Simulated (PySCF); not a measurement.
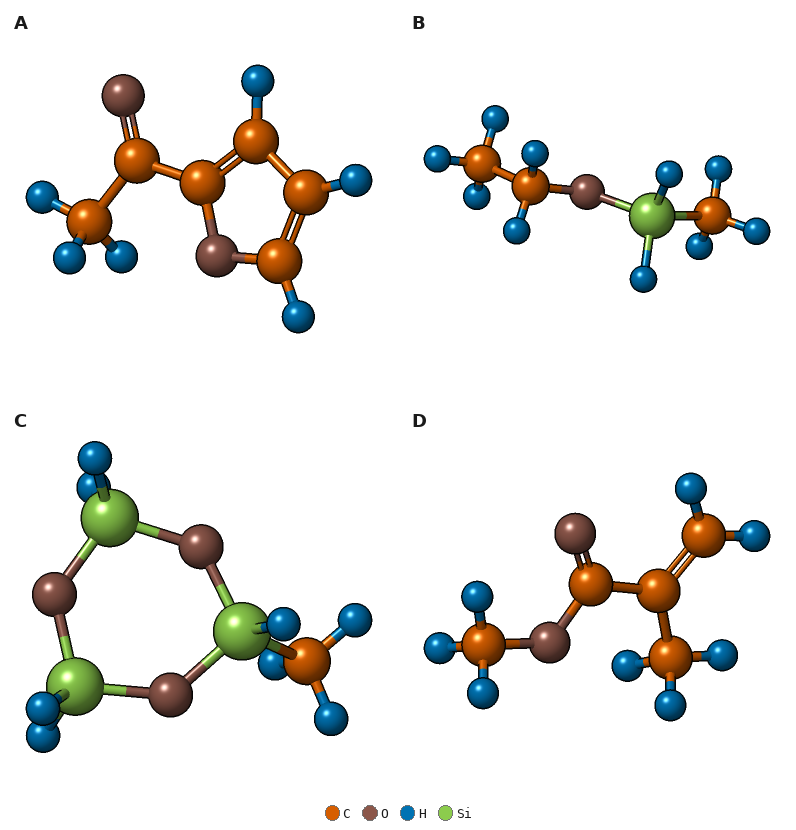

Source: calculation with PySCF.

```xyz
15
charge 0, multiplicity 1
C     2.3367    1.0432    0.2261
C     1.4530   -0.1781    0.3256
O     0.1355    0.1674   -0.0196
Si   -1.1494   -0.8947   -0.0266
C    -2.6578    0.0679   -0.5446
H     3.3755    0.7974    0.4936
H     1.9777    1.8318    0.9041
H     2.3239    1.4437   -0.7985
H     1.8321   -0.9754   -0.3442
H     1.4886   -0.5874    1.3549
H    -1.3300   -1.4877    1.3395
H    -0.8757   -2.0237   -0.9758
H    -3.5441   -0.5854   -0.5643
H    -2.5197    0.4946   -1.5494
H    -2.8511    0.8930    0.1573
```

**Which picture belongs to the input above?**

B. The file holds C3H10OSi, `CCO[SiH2]C`.

Timing: 4 timed runs behind this (inputs of 14 to 15 atoms) took 22 to 47 s of wall time each, on one thread of Arm Neoverse V2 (where recorded). Some hosts were shared with other jobs, which can slow a run.
